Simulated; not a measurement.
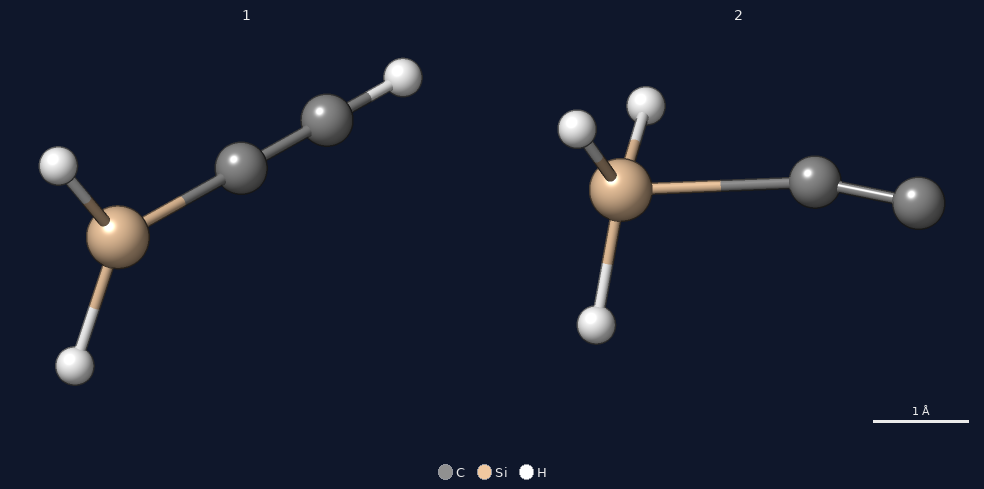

Two geometries of C2H3Si (charge +1), drawn at one scale. One is the start of a relaxation, the other its converged end. A ball-and-stick model, seen face on.

Method: RKS PBE0-D4/def2-TZVP. Set-up: force threshold 0.005 eV/Å; at most 200 steps.

Which of the two is the end point?

Answer. Structure 1 is the relaxed one. An H atom moves most after the best rigid fit: 2.65 Å. Largest moves by element: H 2.65 Å, C 2.07 Å, Si 0.83 Å. Among the contacts that change: H–Si 1.490 → 4.026 Å, C–Si 3.155 → 1.741 Å, C–H 2.254 → 1.073 Å, C–Si 2.046 → 2.953 Å. New bonds form: C–H (2.25 → 1.07 Å), C–Si (3.16 → 1.74 Å). Bonds break: C–Si (2.05 → 2.95 Å), H–Si (1.49 → 4.03 Å). The energy falls by 159.4 kcal/mol in 28 geometry steps. Largest force component: 10 eV/Å at the start, 0.003 eV/Å at the end. Cost: 51 s on 2 threads of Intel Xeon Platinum 8259CL @ 2.50GHz, on a shared host.
